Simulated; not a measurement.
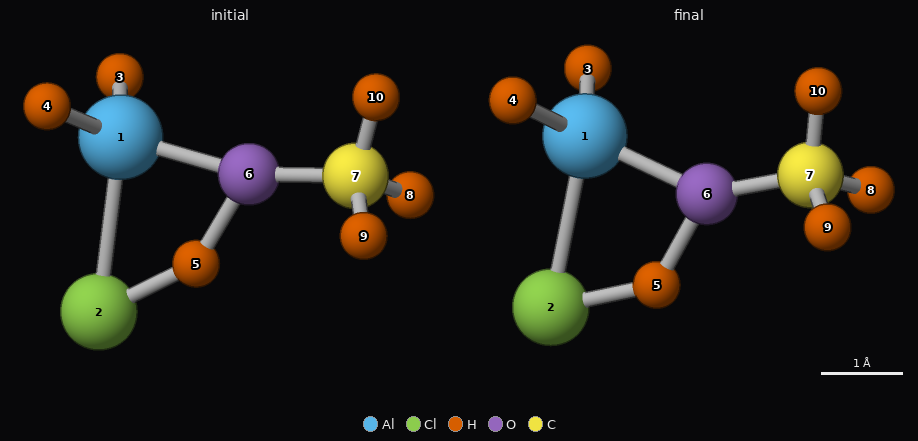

The structure of CH$_{6}$AlClO before (left) and after (right) a constrained relaxation, at one scale.

The picture is a ball-and-stick view, seen at a tilt.

The reaction that was planned forms Al1–O6, Cl2–H5 and breaks Al1–Cl2, H5–O6 (atoms numbered from 1 in input order).

All numbers below come from RKS PBE0-D4/def2-SVP. Settings: held fixed: the distance between atoms 1 (Al) and 6 (O), the distance between atoms 2 (Cl) and 5 (H), the distance between atoms 1 (Al) and 2 (Cl), the distance between atoms 5 (H) and 6 (O), counting from 1; force threshold 0.04 eV/Å; at most 150 steps.

Q: Summarise the run.

A: After 6 geometry steps the energy has fallen by 0.235 eV. Largest force component left free by the constraints: 1.1 eV/Å at the start, 0.018 eV/Å at the end. H5 moves most after the best rigid fit: 0.27 Å. Largest moves by element: H 0.27 Å, O 0.25 Å, Cl 0.11 Å, Al 0.07 Å, C 0.06 Å. Among the contacts that change: Al1–H3 1.544 → 1.590 Å, C7–H10 1.091 → 1.101 Å, O6–C7 1.409 → 1.400 Å. Bond angles that change, for instance: Al1–O6–C7 165.4° → 145.5°, Al1–Cl2–H5 55.1° → 64.1°, Cl2–Al1–O6 84.7° → 80.0°. The run took 6.5 s on 4 threads of Intel Xeon 6975P-C (shared host).
